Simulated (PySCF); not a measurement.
## Electronic structure of C6H5O (Phenolate) (charge −1) in real space

The calculation's input:

```
{"job": {"kind": "nmr", "xc": "PBE0", "basis": "pcSseg-2"}, "charge": -1, "multiplicity": 1}
O     -1.955613    -2.113295     0.985623
C     -1.120953    -1.245062     0.620155
C     -1.483075     0.109759     0.291083
C     -0.559057     1.054226    -0.108817
C      0.799424     0.753037    -0.219642
C      1.195720    -0.549544     0.088188
C      0.289083    -1.509631     0.490698
H     -2.536346     0.367416     0.370349
H     -0.901334     2.062124    -0.341793
H      1.518282     1.500487    -0.538334
H      2.249132    -0.817338     0.011491
H      0.621142    -2.517874     0.725880
```

Command:

```sh
OMP_NUM_THREADS=2 python probes_run.py task.json out
```

Geometry: PBE0-D3(BJ)/def2-TZVP.

Computed with PySCF, PBE0/pcSseg-2, SCF density, gas phase, non-relativistic.

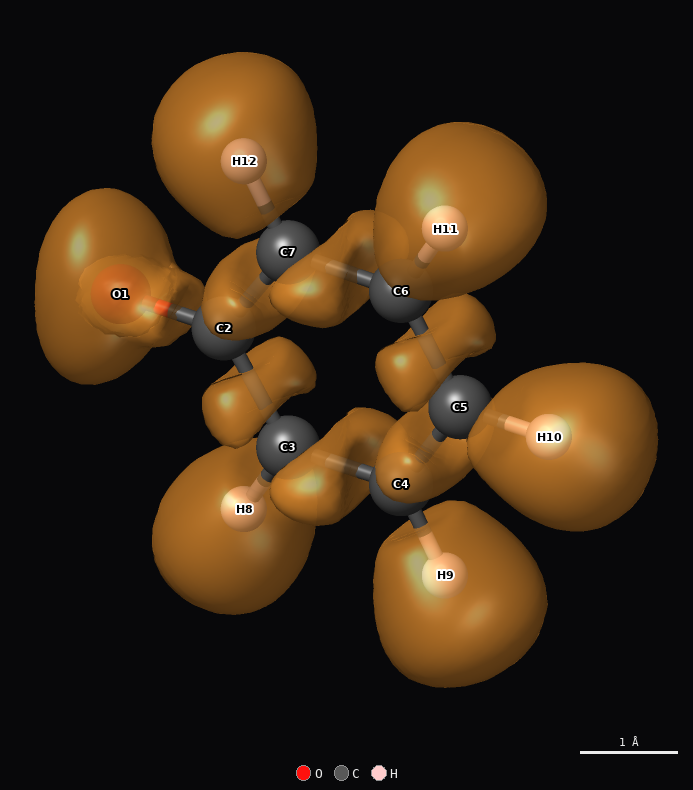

Figure 1. Isosurface of the ELF at 0.75 (orange), seen at a tilt. Core shells and regions of very low density are left out.

Question: What do the ELF domains correspond to?

Answer: The ELF exceeds this value in six regions between bonded C–C atoms (shared pairs), five regions around hydrogen nuclei and one region on O in which the atom's valence shell and bonds are merged. Profiles from the grid: C–O (1.26 Å): the ELF peaks at about 0.85 between the atoms; a short, strongly polar bond. C–C (1.38 Å): the ELF peaks at about 0.95 between the atoms (localised, covalent bonding).

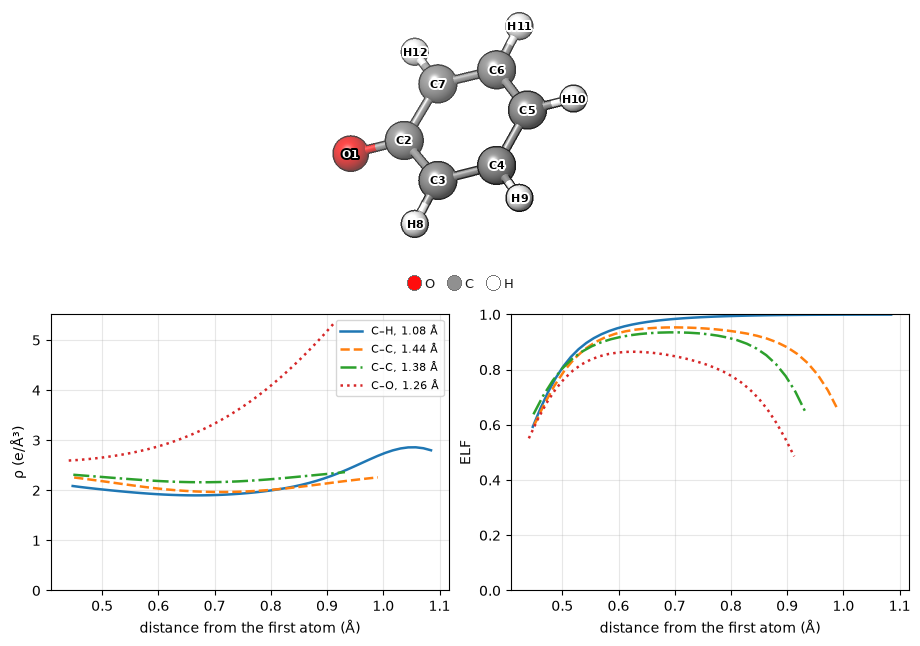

Figure 2. Total electron density and ELF along straight lines between neighbouring atoms. The curves leave out the atomic cores. The structure is drawn too.

Question: What kind of bonding do the profiles show?

Answer: C–H (1.08 Å): ρ is about 2 e/Å³ halfway; the ELF climbs to about 1 towards the hydrogen, as it does in any bond to H; a covalent bond by its length.
C–C (1.44 Å): the density is about 2 e/Å³ at the midpoint; the ELF peaks at about 0.95 between the atoms; a covalent bond.
C–C (1.38 Å): ρ is about 2.2 e/Å³ halfway; the ELF peaks at about 0.95 between the atoms (localised, covalent bonding).
C–O (1.26 Å): ρ is about 3 e/Å³ halfway; the ELF peaks at about 0.85 between the atoms: a short, strongly polar bond.

Timing: the PBE0/pcSseg-2 NMR shielding run behind this (12 atoms in its input) needed 3.8 min (wall time) on 2 threads of Intel Xeon at 2.5 GHz, with a peak memory of 2 GiB. The host was shared with other jobs, which can slow a run.
